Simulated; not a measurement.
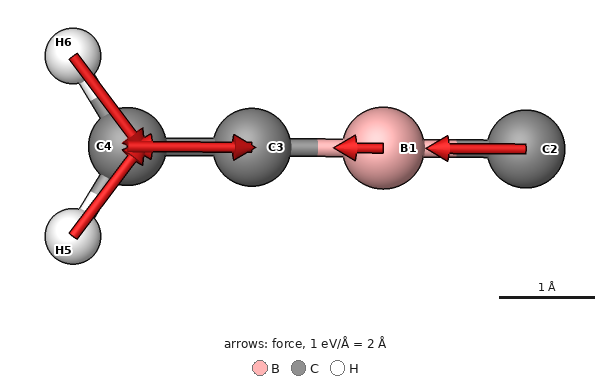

Starting geometry of C3H2B (charge +1) with the computed forces as red arrows. Style: ball-and-stick. Shown at a tilt.



The calculation used RKS PBE0-D4/def2-TZVP.

Input file:
```yaml
crystal:
  periodic: [false, false, false]
  atoms:
    - {symbol: B, position_ang: [-0.508712, -1.451462, 0.015115]}
    - {symbol: C, position_ang: [-1.006797, -2.889908, 0.025453]}
    - {symbol: C, position_ang: [-0.045930, -0.127481, 0.002278]}
    - {symbol: C, position_ang: [0.392146, 1.123402, -0.010464]}
    - {symbol: H, position_ang: [0.013060, 1.865398, -0.750048]}
    - {symbol: H, position_ang: [1.156233, 1.480050, 0.717675]}
basis:
  gaussian: {orbitals: def2-TZVP}
total_charge: 1
hamiltonian: {xc: pbe0, dispersion: d4}
relax: {f_tol: 0.005, max_steps: 200}
```

Launched with:
```bash
dft run in.yaml --threads 2 --pin off --events-out ev --progress --plain --max-ram 4352MiB
```

Q: Is this structure relaxed? If not, where do the atoms go?

A: It isn't relaxed: the largest force vector, on C4, is 0.69 eV/Å. The final displacements follow the starting forces only in part (cosine between the two patterns 0.82). C2 moves most after the best rigid fit: 0.042 Å. By element the largest moves are C 0.042 Å, H 0.033 Å, B 0.025 Å. Near-neighbour distances that change, for instance: C3–C4 1.325 → 1.302 Å, C4–H5 1.114 → 1.094 Å, B1–C2 1.522 → 1.504 Å, B1–C3 1.403 → 1.387 Å. Over 4 accepted moves (5 points after the start) the energy falls by 0.98 kcal/mol. Largest force component: 0.65 eV/Å at the start, 0.0032 eV/Å at the end. The line search rejected the trial step at point 2 of the run, counted from 0. The run took 13 s on 2 threads of Arm Neoverse V1 (shared host).
